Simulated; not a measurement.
## Electronic structure of CH6N2Si in real space

The calculation's input:

```
crystal:
  periodic: [false, false, false]
  atoms:
    - { symbol: "N", position_ang: [-1.3043, 1.0474, 0.0333] }
    - { symbol: C, position_ang: [-0.2628, 0.4228, -0.1373] }
    - { symbol: "N", position_ang: [0.8157, 0.9675, -0.7397] }
    - { symbol: Si, position_ang: [-0.1449, -1.3809, 0.495] }
    - { symbol: H, position_ang: [-1.2512, 2.0202, -0.3983] }
    - { symbol: H, position_ang: [0.9095, 1.9924, -0.7582] }
    - { symbol: H, position_ang: [1.7705, 0.5175, -0.5541] }
    - { symbol: H, position_ang: [-1.0027, -2.2822, -0.3551] }
    - { symbol: H, position_ang: [1.1951, -1.858, 0.4721] }
    - { symbol: H, position_ang: [-0.6418, -1.4979, 1.9452] }
basis:
  gaussian: { orbitals: def2-SVP }
hamiltonian:
  xc: hf
relax:
  f_tol: 0.015
  max_steps: 40
output:
  orbitals: {}
```

Launched as:

```sh
dft run input.yaml --threads 1 --pin off --max-ram 2048MiB --backend cpu --events-out ev --progress --plain --runs-dir out
```

The fields are those of the relaxed geometry.

These are results of RHF/def2-SVP, not measurements.

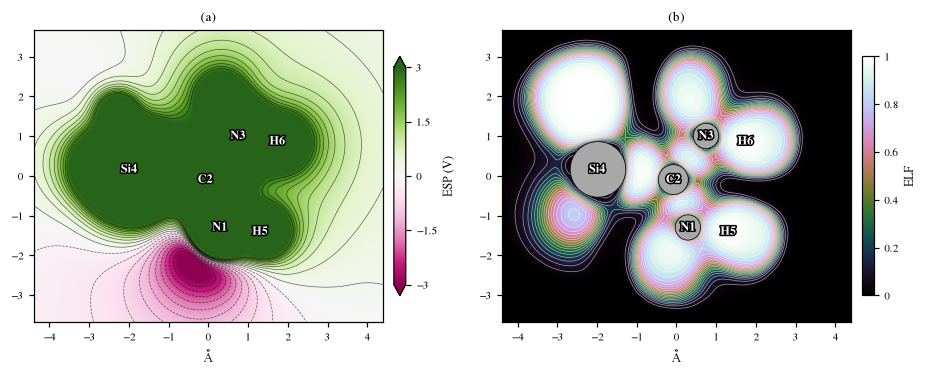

Figure 1. (a) electrostatic potential; (b) electron localisation function on the plane of atoms N3, C2 and Si4. Grey discs cover the atomic cores in the ELF map.

What do the fields say about this system?

Answer. Atoms in the plane: N, C, Si and H. C–N (1.26 Å): the ELF peaks at about 0.90 between the atoms; a multiple bond. C–Si (1.91 Å): the ELF peaks at about 1 between the atoms (localised, covalent bonding). N–H (1.01 Å): the ELF climbs to about 1 towards the hydrogen, as it does in any bond to H; an ordinary covalent bond to hydrogen. C–N (1.37 Å): the ELF peaks at about 0.95 between the atoms: localised, covalent bonding. The ELF also peaks beside N1, away from the bonds: lone-pair regions. In this plane, outside the dense part of the molecule, the potential is most negative (−3.5 V) near N1.

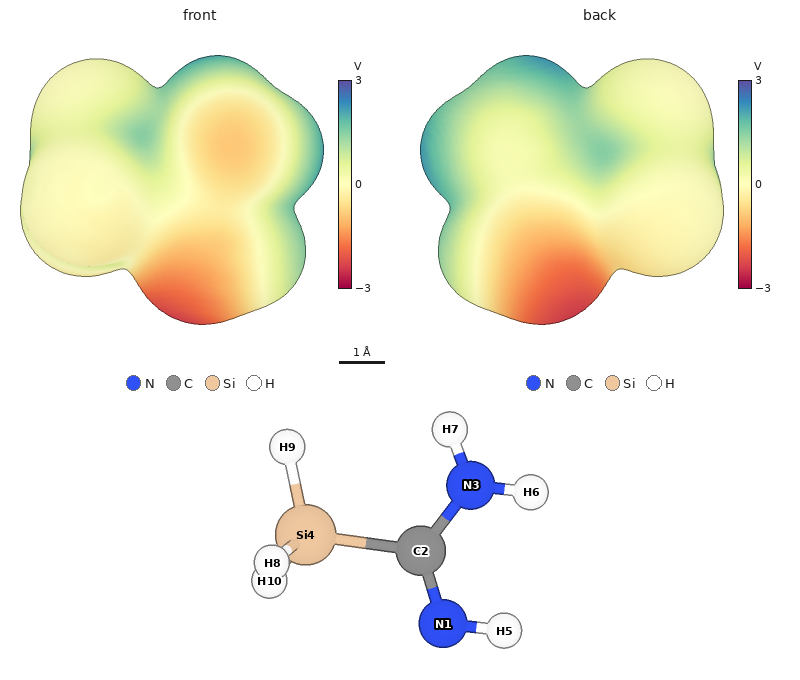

Figure 2. The electrostatic potential painted on the density surface at 0.002 e/bohr³, seen from the front and from behind; red is negative and blue positive. The bare structure is drawn below in the same view.

Which sites attract a positive test charge, and which a negative one?

Answer. A positive charge is drawn to the negative regions and a negative charge to the positive ones. The most negative region (about −2.3 V, or −53 kcal/mol for a unit charge) lies over N1, the most positive (about +2.1 V, or +48 kcal/mol for a unit charge) over H6 and H7. N1 is a likely acceptor of a hydrogen bond.

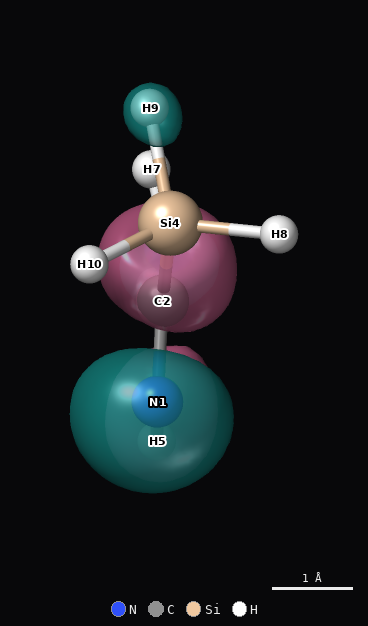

Figure 3. The HOMO−1 at ±0.15 Å⁻³ᐟ² (teal and pink are the two phases), seen at an oblique angle.

Where does this orbital lie, and at what energy?

Answer. Its weight (Hirshfeld) is mainly on N1 (about 55 %), C2 (about 15 %), Si4 (about 10 %), H5 (about 10 %) and N3 (about 5 %). Its energy is −10.93 eV.

The run behind this (10 atoms in its input) took 25 s on one thread of Intel Xeon Platinum 8259CL (Skylake/Cascade Lake), with a peak memory of 0.17 GiB. The host was shared with other jobs. The program was a development build.
